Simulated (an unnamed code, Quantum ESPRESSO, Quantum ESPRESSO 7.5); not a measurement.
## The work function of Cr(110), 5 layers, one monolayer of Li on top sites, level by level

How much energy does it take to lift an electron out of Cr(110), 5 layers, one monolayer of Li on top sites, and how far do the settings matter?

Program: Quantum ESPRESSO 7.5. Level of theory: plane-wave DFT, PBE, GBRV ultrasoft pseudopotentials (geometry and cross-check by the unnamed code with PAW datasets; geometry under PBE). Results are calculated unless marked as measured.

## 1. The starting structure

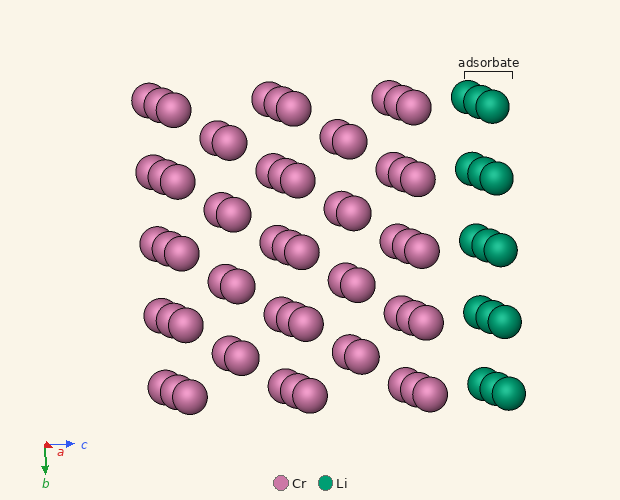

The cell as given, from the side, with the c axis across the page (chromium pink, lithium teal). 2×4×1 cells are drawn. Some periodic images of atoms are drawn too.

The cell holds 6 atoms: 5 Cr and 1 Li. Its edges and angles: a = 2.494 Å, b = 2.494 Å, c = 27.146 Å, α = 90.0°, β = 90.0°, γ = 70.5°. It derives from Cr. Vacuum lies along c.

Coordinates:

```cif
data_structure
_symmetry_space_group_name_H-M 'P 1'
_symmetry_Int_Tables_number 1
_cell_length_a 2.4942
_cell_length_b 2.4942
_cell_length_c 27.1459
_cell_angle_alpha 90.000
_cell_angle_beta 90.000
_cell_angle_gamma 70.529
_cell_volume 159.21
loop_
_atom_site_label
_atom_site_type_symbol
_atom_site_fract_x
_atom_site_fract_y
_atom_site_fract_z
_atom_site_occupancy
Cr1 Cr 0.00000 0.00000 0.30576 1
Cr2 Cr 0.50000 0.50000 0.38077 1
Cr3 Cr 0.00000 0.00000 0.45579 1
Cr4 Cr 0.50000 0.50000 0.53081 1
Cr5 Cr 0.00000 0.00000 0.60583 1
Li6 Li 0.00000 0.00000 0.70419 1
```

This run has no spin polarisation, although Cr can carry a moment. A spin-polarised state was not tried and may lie lower.

## 2. Geometry from the unnamed code

The geometry comes first, from a plane-wave PAW code, so that the later runs on this slab share one structure.

Input file input.yaml:

```yaml
crystal:
  lattice:
    - [2.0364675298, -1.44, 0.0]
    - [2.0364675298, 1.44, 0.0]
    - [0.0, 0.0, 27.1458701193]
  atoms:
    - { symbol: Cr, position: [0.0, 0.0, 0.3057555335] }
    - { symbol: Cr, position: [0.5, 0.5, 0.3807749571] }
    - { symbol: Cr, position: [0.0, 0.0, 0.4557943807] }
    - { symbol: Cr, position: [0.5, 0.5, 0.5308138043] }
    - { symbol: Cr, position: [0.0, 0.0, 0.6058332279] }
    - { symbol: Li, position: [0.0, 0.0, 0.7041907309] }
kpoints:
  mp_grid: { grid: [12, 12, 1] }
hamiltonian:
  xc: pbe
scf:
  occupations: { method: fermi_dirac, width: 0.1 }
  convergence: { dr2_threshold: 1.0e-08 }
efield:
  axis: 3
  dipole_correction: true
  ramp_position: 0.97
  ramp_width: 0.04
relax:
  f_tol: 0.01
  constraints: [{ sites: [0, 1, 2] }]
output:
  write_potential: true
  write_density: true
  volumetric_format: npy
```

The run is started by

```console
> dft run input.yaml --threads 4 --pin off --max-ram 8192MiB --backend cpu --events-out ev --progress --plain --runs-dir out
```

Numbers of over 12 decimals in the logs are rounded to 6 here.

Log:

```text
Engine: dft, aarch64-unknown-linux-gnu
Pseudopotentials: kind: paw
Pseudopotential: Cr, paw, valence charge 14, recommended cutoff 420 eV (normal), Cr.paw
Pseudopotential: Li, paw, valence charge 3, recommended cutoff 420 eV (normal), Li.paw
Functional definition: PBE
  parameter kappa = 0.804
  parameter beta = 0.066725
  exchange = pbe_x(kappa = kappa, mu = beta*pi^2/3)
  correlation = pbe_c(beta = beta)
Crystal: 6 atoms, lattice volume = 159.211 Å³
Basis set: ecut = 420 eV, 3101 PW (Γ), exchange–correlation on 36×36×384 points (8 copies of the dense FFT grid, shifted against one another)
Bands: 44, of which v1, the nominal top of the filled ones, is band 37 counted from 1 (36 counted from 0)
Symmetry: 4 space group operations
Space group: Cmm2 (ITA 35), of the structure as read, at distance tolerance 5.4e-5 Å
k-points: 43 of 144
Non-local potential: Cr, projectors of the file, l = 0: 3, l = 1: 2, l = 2: 3, l = 3: 1
Non-local potential: Li, projectors of the file, l = 0: 3, l = 1: 2, l = 2: 1
PAW form: soft (Blöchl's): semilocal exchange-correlation on the pseudo side does not see the compensation charge
PAW one-centre angular grid: Cr, 590 points (default); XC on 64 Gauss nodes
PAW one-centre angular grid: Li, 110 points (default); XC on 64 Gauss nodes
Initial density: superposition of atomic densities (neutral atoms: chi_scale 0, normalization atom), corrected by the library's trained network
Initial wavefunctions: pseudopotential atomic-orbital guess
Functional: x = pbe(κ = 0.804, μ = 0.219515), c = pbe(β = 0.066725)
SCF iter   1: F=—  HF=-17091.026473 eV  |F-HF|=—  |Δ(HF+E_count)|=         —  Δρ=1.27e-2  dr2=4.14e0  ethr=1.77e-3  p=0.021 e·Å  D=2.40e-2 V/Å  ΔV_dip=-0.65 eV  dr2_dipole=8.47e-1  V_vac-E_F(+/−)=3.64/4.29 eV  ⟨swp⟩=8.7  Hψ=17677  notcnv=0
efield: sawtooth ramp at fractional position 0.9700 (set: `efield.ramp_position`, or a place that a band, a saddle search or an elastic batch's reference lends), width 0.0400; the density the first Hamiltonian is built on has a dipole p = 0.021 e·Å; the dipole correction subtracts the counter field D = 2.40e-2 V/Å, which shifts the + side's vacuum level by -0.65 eV against the − side's; the planar-averaged density in the ramp window peaks in size at 6.3e-5 e/Å³
automatic band count: the SCF goes on with 51 bands, as 44 were too few: the levels above may hold too much charge
preconditioner: auto → LDOS  [metal: Δε(μ)=0.025 eV  Ē_g=3.823 eV  σ=0.100 eV  W_gap=0.06  n_scr=20 (ndim 8)  ℏωp=16.4 eV  f_vac=0.482  D(μ)=5.69/eV (n_scr^D=20)  β→1.0]
SCF iter   2: F=—  HF=-17090.984055 eV  |F-HF|=—  |Δ(HF+E_count)|=   4.24e-2  Δρ=2.71e-3  dr2=2.25e-2  ethr=1.77e-3  p=0.021 e·Å  D=2.37e-2 V/Å  ΔV_dip=-0.64 eV  dr2_dipole=1.80e-3  V_vac-E_F(+/−)=4.16/4.81 eV  ⟨swp⟩=1.1  Hψ=2545  notcnv=0
SCF iter   3: F=—  HF=-17090.987334 eV  |F-HF|=—  |Δ(HF+E_count)|=   3.28e-3  Δρ=3.43e-3  dr2=1.89e-2  ethr=3.08e-5  p=0.020 e·Å  D=2.28e-2 V/Å  ΔV_dip=-0.62 eV  dr2_dipole=7.86e-5  V_vac-E_F(+/−)=4.18/4.80 eV  ⟨swp⟩=2.5  Hψ=4312  notcnv=0  defer=3
SCF iter   4: F=—  HF=-17090.984689 eV  |F-HF|=—  |Δ(HF+E_count)|=   2.64e-3  Δρ=8.17e-4  dr2=1.30e-3  ethr=2.59e-5  p=0.021 e·Å  D=2.35e-2 V/Å  ΔV_dip=-0.64 eV  dr2_dipole=2.14e-5  V_vac-E_F(+/−)=4.19/4.83 eV  ⟨swp⟩=2.2  Hψ=3262  notcnv=0  defer=3
SCF iter   5: F=—  HF=-17090.984609 eV  |F-HF|=—  |Δ(HF+E_count)|=   8.03e-5  Δρ=2.11e-4  dr2=1.32e-4  ethr=1.79e-6  p=0.021 e·Å  D=2.33e-2 V/Å  ΔV_dip=-0.63 eV  dr2_dipole=1.18e-5  V_vac-E_F(+/−)=4.22/4.85 eV  ⟨swp⟩=2.8  Hψ=3324  notcnv=0  defer=3
SCF iter   6: F=—  HF=-17090.984615 eV  |F-HF|=—  |Δ(HF+E_count)|=   5.66e-6  Δρ=1.57e-4  dr2=5.84e-5  ethr=1.80e-7  p=0.020 e·Å  D=2.31e-2 V/Å  ΔV_dip=-0.63 eV  dr2_dipole=2.31e-6  V_vac-E_F(+/−)=4.24/4.87 eV  ⟨swp⟩=2.7  Hψ=3571  notcnv=0  defer=3
SCF iter   7: F=—  HF=-17090.984588 eV  |F-HF|=—  |Δ(HF+E_count)|=   2.69e-5  Δρ=4.13e-5  dr2=9.54e-6  ethr=7.99e-8  p=0.020 e·Å  D=2.31e-2 V/Å  ΔV_dip=-0.63 eV  dr2_dipole=3.66e-6  V_vac-E_F(+/−)=4.25/4.88 eV  ⟨swp⟩=2.0  Hψ=2802  notcnv=0  defer=3
SCF iter   8: F=—  HF=-17090.984596 eV  |F-HF|=—  |Δ(HF+E_count)|=   8.73e-6  Δρ=1.53e-5  dr2=2.28e-6  ethr=1.31e-8  p=0.020 e·Å  D=2.30e-2 V/Å  ΔV_dip=-0.63 eV  dr2_dipole=9.10e-7  V_vac-E_F(+/−)=4.25/4.88 eV  ⟨swp⟩=1.8  Hψ=2604  notcnv=0
SCF iter   9: F=—  HF=-17090.984597 eV  |F-HF|=—  |Δ(HF+E_count)|=   9.03e-7  Δρ=1.38e-5  dr2=4.14e-7  ethr=3.13e-9  p=0.020 e·Å  D=2.30e-2 V/Å  ΔV_dip=-0.62 eV  dr2_dipole=7.27e-9  V_vac-E_F(+/−)=4.26/4.88 eV  ⟨swp⟩=2.1  Hψ=2857  notcnv=0
SCF iter  10: F=—  HF=-17090.984597 eV  |F-HF|=—  |Δ(HF+E_count)|=   9.62e-9  Δρ=5.27e-6  dr2=5.70e-8  ethr=5.68e-10  p=0.020 e·Å  D=2.30e-2 V/Å  ΔV_dip=-0.62 eV  dr2_dipole=4.54e-9  V_vac-E_F(+/−)=4.26/4.88 eV  ⟨swp⟩=2.6  Hψ=3393  notcnv=0
SCF iter  11: F=-17090.984597 eV  HF=-17090.984597 eV  |F-HF|=9.59e-9  |Δ(HF+E_count)|=   1.32e-8  Δρ=9.41e-7  dr2=2.66e-9  ethr=1.37e-11  p=0.020 e·Å  D=2.30e-2 V/Å  ΔV_dip=-0.62 eV  dr2_dipole=1.45e-9  V_vac-E_F(+/−)=4.26/4.88 eV  ⟨swp⟩=9.6  Hψ=13031  notcnv=0
SCF 1 converged in 11 iterations: F = -17090.984597 eV  dr2 = 2.66e-9
  greatest PAW one-centre occupation: 1.000 electrons in one spin orbital (limit 2), on the Cr atom at site 1 (counted from 0), in its partial waves of l = 0
relax step   1: F+E_penalty+E_count = -17090.98459735 eV  Δ(F+E_penalty+E_count) = +0.000e0 eV  max|allowed force component| = 2.954e-1 eV/Å  Δτ_max = 0.0000 Å  (11 SCF iters, accepted)
Bands: 51, of which v1, the nominal top of the filled ones, is band 37 counted from 1 (36 counted from 0)
Initial density: handed on by an earlier stage of this run
Initial wavefunctions: those handed on with the density
iter 1 solved again at ethr=2.16e-3 eV; its pass at ethr=3.10e-3 eV (dr2=1.58e0 eV) is discarded
SCF iter   1: F=—  HF=-17091.067772 eV  |F-HF|=—  |Δ(HF+E_count)|=         —  Δρ=9.66e-3  dr2=1.50e0  ethr=2.16e-3  p=0.020 e·Å  D=2.30e-2 V/Å  ΔV_dip=-0.62 eV  dr2_dipole=2.29e-1  V_vac-E_F(+/−)=4.31/4.93 eV  ⟨swp⟩=1.0  Hψ=7498  notcnv=0  defer=3
efield: sawtooth ramp at fractional position 0.9700 (set: `efield.ramp_position`, or a place that a band, a saddle search or an elastic batch's reference lends), width 0.0400; the density the first Hamiltonian is built on has a dipole p = 0.020 e·Å; the dipole correction subtracts the counter field D = 2.30e-2 V/Å, which shifts the + side's vacuum level by -0.62 eV against the − side's; the planar-averaged density in the ramp window peaks in size at 6.4e-6 e/Å³
[...]
SCF iter   6: F=—  HF=-17091.046559 eV  |F-HF|=—  |Δ(HF+E_count)|=   2.26e-6  Δρ=2.75e-4  dr2=3.34e-4  ethr=1.12e-6  p=0.024 e·Å  D=2.72e-2 V/Å  ΔV_dip=-0.74 eV  dr2_dipole=5.57e-5  V_vac-E_F(+/−)=4.15/4.89 eV  ⟨swp⟩=1.3  Hψ=2220  notcnv=0  defer=2
SCF iter   7: F=—  HF=-17091.046553 eV  |F-HF|=—  |Δ(HF+E_count)|=   5.76e-6  Δρ=5.19e-5  dr2=1.03e-5  ethr=4.58e-7  p=0.024 e·Å  D=2.71e-2 V/Å  ΔV_dip=-0.74 eV  dr2_dipole=2.35e-6  V_vac-E_F(+/−)=4.15/4.89 eV  ⟨swp⟩=1.8  Hψ=2423  notcnv=0  defer=2
SCF iter   8: F=—  HF=-17091.046489 eV  |F-HF|=—  |Δ(HF+E_count)|=   6.38e-5  Δρ=2.06e-5  dr2=8.27e-7  ethr=1.41e-8  p=0.024 e·Å  D=2.70e-2 V/Å  ΔV_dip=-0.73 eV  dr2_dipole=1.37e-8  V_vac-E_F(+/−)=4.15/4.89 eV  ⟨swp⟩=2.0  Hψ=2950  notcnv=0  defer=2
SCF iter   9: F=—  HF=-17091.046492 eV  |F-HF|=—  |Δ(HF+E_count)|=   2.94e-6  Δρ=7.97e-6  dr2=3.40e-7  ethr=1.13e-9  p=0.024 e·Å  D=2.70e-2 V/Å  ΔV_dip=-0.73 eV  dr2_dipole=4.74e-8  V_vac-E_F(+/−)=4.15/4.89 eV  ⟨swp⟩=2.3  Hψ=3189  notcnv=0  defer=4
SCF iter  10: F=—  HF=-17091.046492 eV  |F-HF|=—  |Δ(HF+E_count)|=   4.75e-8  Δρ=4.07e-6  dr2=5.68e-8  ethr=4.66e-10  p=0.024 e·Å  D=2.70e-2 V/Å  ΔV_dip=-0.73 eV  dr2_dipole=7.16e-9  V_vac-E_F(+/−)=4.16/4.89 eV  ⟨swp⟩=2.3  Hψ=2820  notcnv=0  defer=4
SCF iter  11: F=-17091.046492 eV  HF=-17091.046492 eV  |F-HF|=1.04e-9  |Δ(HF+E_count)|=   1.80e-9  Δρ=1.33e-6  dr2=5.71e-9  ethr=1.37e-11  p=0.024 e·Å  D=2.69e-2 V/Å  ΔV_dip=-0.73 eV  dr2_dipole=6.65e-10  V_vac-E_F(+/−)=4.16/4.89 eV  ⟨swp⟩=9.9  Hψ=13234  notcnv=0
SCF 3 converged in 11 iterations: F = -17091.046492 eV  dr2 = 5.71e-9
relax step   3: F+E_penalty+E_count = -17091.04649214 eV  Δ(F+E_penalty+E_count) = -1.499e-2 eV  max|allowed force component| = 5.106e-2 eV/Å  Δτ_max = 0.1247 Å  (11 SCF iters, accepted)
SCF iter   1: F=—  HF=-17091.047334 eV  |F-HF|=—  |Δ(HF+E_count)|=         —  Δρ=1.54e-3  dr2=1.36e-2  ethr=7.57e-5  p=0.024 e·Å  D=2.69e-2 V/Å  ΔV_dip=-0.73 eV  dr2_dipole=1.37e-3  V_vac-E_F(+/−)=4.16/4.89 eV  ⟨swp⟩=2.3  Hψ=4018  notcnv=0  defer=4
efield: sawtooth ramp at fractional position 0.9700 (set: `efield.ramp_position`, or a place that a band, a saddle search or an elastic batch's reference lends), width 0.0400; the density the first Hamiltonian is built on has a dipole p = 0.024 e·Å; the dipole correction subtracts the counter field D = 2.69e-2 V/Å, which shifts the + side's vacuum level by -0.73 eV against the − side's; the planar-averaged density in the ramp window peaks in size at 8.6e-6 e/Å³
preconditioner: auto → LDOS  [metal: Δε(μ)=0.011 eV  Ē_g=3.911 eV  σ=0.100 eV  W_gap=0.03  n_scr=20 (ndim 8)  ℏωp=16.4 eV  f_vac=0.491  D(μ)=5.37/eV (n_scr^D=20)  β→1.0]
SCF iter   2: F=—  HF=-17091.047006 eV  |F-HF|=—  |Δ(HF+E_count)|=   3.28e-4  Δρ=8.93e-4  dr2=1.98e-3  ethr=1.87e-5  p=0.024 e·Å  D=2.68e-2 V/Å  ΔV_dip=-0.73 eV  dr2_dipole=9.94e-5  V_vac-E_F(+/−)=4.16/4.89 eV  ⟨swp⟩=1.0  Hψ=2537  notcnv=0  defer=4
SCF iter   3: F=—  HF=-17091.046844 eV  |F-HF|=—  |Δ(HF+E_count)|=   1.62e-4  Δρ=4.65e-4  dr2=4.04e-4  ethr=2.72e-6  p=0.024 e·Å  D=2.68e-2 V/Å  ΔV_dip=-0.73 eV  dr2_dipole=3.60e-5  V_vac-E_F(+/−)=4.16/4.89 eV  ⟨swp⟩=2.0  Hψ=2809  notcnv=0  defer=4
SCF iter   4: F=—  HF=-17091.046803 eV  |F-HF|=—  |Δ(HF+E_count)|=   4.13e-5  Δρ=1.08e-4  dr2=1.93e-5  ethr=5.53e-7  p=0.024 e·Å  D=2.68e-2 V/Å  ΔV_dip=-0.73 eV  dr2_dipole=1.10e-7  V_vac-E_F(+/−)=4.16/4.89 eV  ⟨swp⟩=2.2  Hψ=3093  notcnv=0  defer=4
SCF iter   5: F=—  HF=-17091.046724 eV  |F-HF|=—  |Δ(HF+E_count)|=   7.89e-5  Δρ=2.72e-5  dr2=2.49e-6  ethr=2.64e-8  p=0.024 e·Å  D=2.69e-2 V/Å  ΔV_dip=-0.73 eV  dr2_dipole=1.61e-7  V_vac-E_F(+/−)=4.16/4.89 eV  ⟨swp⟩=2.9  Hψ=3371  notcnv=0  defer=4
SCF iter   6: F=—  HF=-17091.046730 eV  |F-HF|=—  |Δ(HF+E_count)|=   6.64e-6  Δρ=9.90e-6  dr2=2.34e-7  ethr=3.40e-9  p=0.024 e·Å  D=2.69e-2 V/Å  ΔV_dip=-0.73 eV  dr2_dipole=3.53e-9  V_vac-E_F(+/−)=4.16/4.89 eV  ⟨swp⟩=2.0  Hψ=2822  notcnv=0  defer=4
SCF iter   7: F=—  HF=-17091.046730 eV  |F-HF|=—  |Δ(HF+E_count)|=   5.31e-8  Δρ=3.55e-6  dr2=4.29e-8  ethr=3.20e-10  p=0.024 e·Å  D=2.69e-2 V/Å  ΔV_dip=-0.73 eV  dr2_dipole=1.06e-9  V_vac-E_F(+/−)=4.16/4.89 eV  ⟨swp⟩=2.3  Hψ=3258  notcnv=0  defer=4
SCF iter   8: F=-17091.046730 eV  HF=-17091.046730 eV  |F-HF|=1.78e-10  |Δ(HF+E_count)|=   1.19e-8  Δρ=1.51e-6  dr2=5.29e-9  ethr=1.37e-11  p=0.024 e·Å  D=2.69e-2 V/Å  ΔV_dip=-0.73 eV  dr2_dipole=1.69e-12  V_vac-E_F(+/−)=4.16/4.89 eV  ⟨swp⟩=9.8  Hψ=13103  notcnv=0
SCF 4 converged in 8 iterations: F = -17091.046730 eV  dr2 = 5.29e-9
relax step   4: F+E_penalty+E_count = -17091.04673037 eV  Δ(F+E_penalty+E_count) = -2.382e-4 eV  max|allowed force component| = 2.675e-3 eV/Å  Δτ_max = 0.0086 Å  (8 SCF iters, accepted)
NSCF: frozen V_eff on 43 k-points
the band table was solved once a step of the walk had ended and its energy, with any forces and stress, was formed, with the checks that follow a solve (9804 applications of the Hamiltonian). They found nothing against the state; the energy, forces and stress were not computed again (output.eigenvalues in the input reference)
SCF converged after 8 iterations
Free energy (F): -17091.046730 eV
Harris-Foulkes:  -17091.046730 eV  (|F-HF|=1.78e-10)
Internal energy: -17090.864234 eV  (E = F + TS)
E sigma→0 (E₀):  -17090.955482 eV
Entropy (-TS):   -0.182496 eV (-30.416 meV/atom)
Fermi energy:    4.918248 eV
Dipole field:    D = 0.026880 V/Å  (p = 0.023651 e·Å, saw-weighted, corrected)
Work function:   Φ+ = 4.1567 eV   Φ− = 4.8864 eV
Levels:          The Fermi level and band energies are counted from a zero that moves with the ramp; work functions are not
--- Per-component energies (eV) ---
  E_band       = -1808.420001
  E_kinetic    = 1733.694311
  E_local      = -144262.947737  (includes V_loc(G=0)·N_el)
  E_nonlocal   = 360.917346
  E_hartree    = 71235.586782
  E_xc         = -707.661390
  E_vxc        = -902.729074  (∫ρ·V_xc dr)
  E_paw        = -5995.734938  (= ΣΔE_a)
  E_vpaw       = -1209.902484  (= ΣTr[D̂ρ^β])
  E_aug_tail   = 0.001861  (compensation charges beyond the density's cutoff)
  E_efield     = 0.000318  (sawtooth field / dipole correction)
  E_vefield    = 1.370557  (∫n·V_field dr)
  E_ewald      = 60545.279214
  E_smearing   = -0.182496  (= −TS)
  E_closure    = 0.000000  (closes the sum)
  Σ components = -17091.046730   (vs F -17091.046730, Δ=0.00e0)
--- Forces (eV/Å), atoms counted from 1 ---
  atom   1  Cr     0.00000000     0.00000000     0.73749935
  atom   2  Cr     0.00000000     0.00000000    -0.48257954
  atom   3  Cr     0.00000000     0.00000000    -0.25532580
  atom   4  Cr     0.00000000     0.00000000     0.00172919
  atom   5  Cr     0.00000000     0.00000000    -0.00267453
  atom   6  Li     0.00000000     0.00000000     0.00136894
  max |Σ_I F_I| component: 1.76e-5 eV/Å
--- Band table (eV; the first three rows and the last of 43) ---
  k-point 0: bands = [... 33 lower, 4.0250, 4.0524, 4.1480, 4.1794, 4.8352, 4.8741, 5.6127, 5.8122, ... 10 higher]
  k-point 1: bands = [... 33 lower, 3.9752, 4.0160, 4.2035, 4.3255, 4.6395, 4.9652, 5.1217, 5.6800, ... 10 higher]
  k-point 2: bands = [... 33 lower, 3.8170, 3.8840, 4.2149, 4.4559, 4.6659, 4.7788, 5.3732, 5.6235, ... 10 higher]
  k-point 42: bands = [... 33 lower, 5.2652, 5.3893, 5.5093, 5.9489, 5.9846, 6.1542, 6.5007, 6.9807, ... 10 higher]
--- Relaxed structure (4 steps of the walk, 4 accepted, 0 SCFs on fresh bases) ---
  F+E_penalty+E_count = -17091.04673037 eV   max|allowed force component| = 2.675e-3 eV/Å
  atoms:
    - { symbol: Cr, position: [0.0, 0.0, 0.3057555335] }
    - { symbol: Cr, position: [0.500000, 0.500000, 0.3807749571] }
    - { symbol: Cr, position: [0.0, 0.0, 0.4557943807] }
    - { symbol: Cr, position: [0.500000, 0.500000, 0.529474] }
    - { symbol: Cr, position: [0.0, 0.0, 0.600665] }
    - { symbol: Li, position: [0.0, 0.0, 0.692696] }
```

Elapsed: 36 s, on 4 threads of Arm Neoverse V2, shared host; peak memory 0.62 GiB; 2.3 min of CPU time.

Step by step:

| step | energy less that of the first step (eV) | largest force component (eV/Å) |
| --- | --- | --- |
| 1 | 0.0000 | 0.2954 |
| 2 | -0.0469 | 0.3028 |
| 3 | -0.0619 | 0.0511 |
| 4 | -0.0621 | 0.0027 |

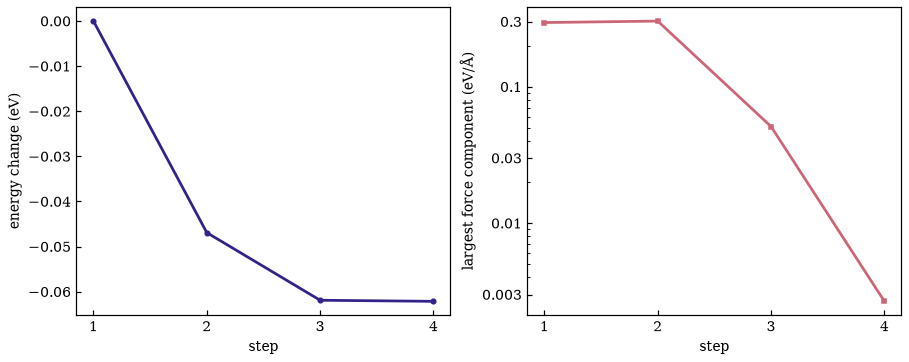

Energy and largest force along the relaxation.

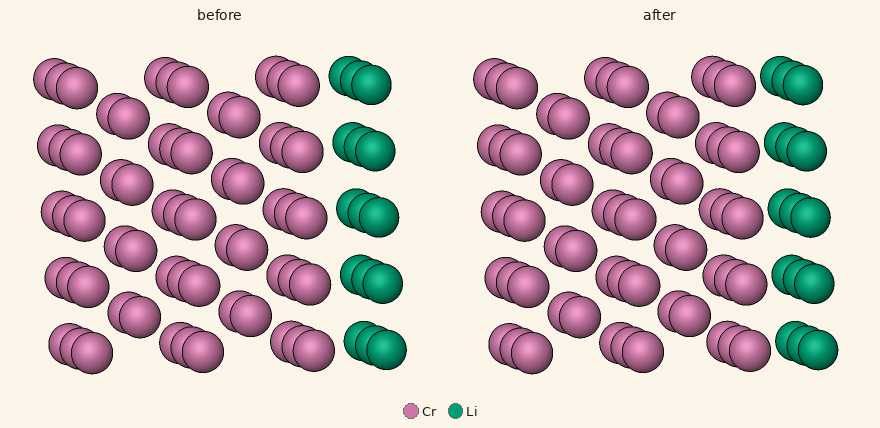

The structure before and after the relaxation, drawn at the same scale.

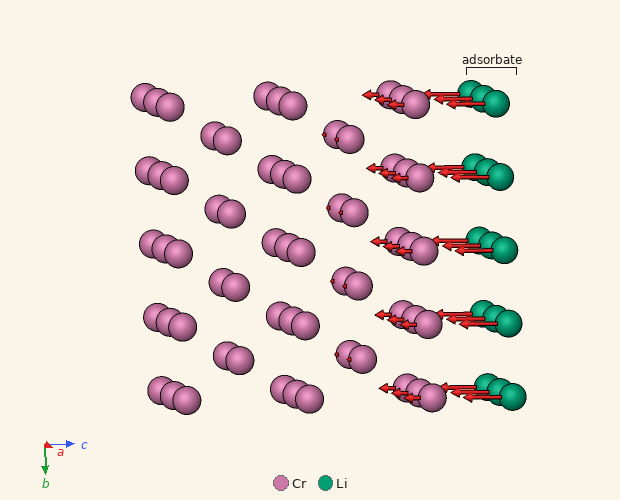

Displacements in the relaxation, exaggerated; the longest in the cell stands for 0.31 Å. 2×4×1 cells are drawn. Some periodic images of atoms are drawn too.

The atoms that moved most (Å):

```
atom     dx     dy      dz  length
 Li6  0.000  0.000  -0.312   0.312
 Cr5  0.000  0.000  -0.140   0.140
 Cr4  0.000  0.000  -0.036   0.036
```

Final coordinates:

```xyz
6
Lattice="2.0365 -1.4400 0.0000 2.0365 1.4400 0.0000 0.0000 0.0000 27.1459" Properties=species:S:1:pos:R:3
Cr    0.0000    0.0000    8.3000
Cr    2.0365    0.0000   10.3365
Cr    0.0000    0.0000   12.3729
Cr    2.0365    0.0000   14.3730
Cr    0.0000    0.0000   16.3056
Li    0.0000    0.0000   18.8038
```

The relaxation lowers the energy by 10 meV an atom. Held were the atoms numbered 1, 2 and 3; the forces quoted are those on the free ones.

Read from the output:

| Quantity | Value |
| --- | --- |
| free energy | -17091.0467 eV |
| energy at zero smearing | -17090.9555 eV |
| smearing term TS | 0.1825 eV |
| Fermi energy | 4.918 eV |
| symmetry operations | 4 |
| work function of the upper face | 4.157 eV |
| work function of the lower face | 4.886 eV |
| dipole along the normal | 0.02365 e·Å |

[end of part 1 of 5]

[Logs are printed without paths, hosts, clocks, repeated set-up lines and the standing remarks that a program may print on its own settings, such as how far it seeks lower states.]

[Hosts, paths, dates, database ids (printed as entryN), source tags and the programs' standing remarks are cut or masked in the printed files.]

[Maps of the electrostatic potential energy from the unnamed code leave out the sawtooth potential of an applied field or a dipole correction, so their vacuum need not be flat; planar profiles and work functions include it.]
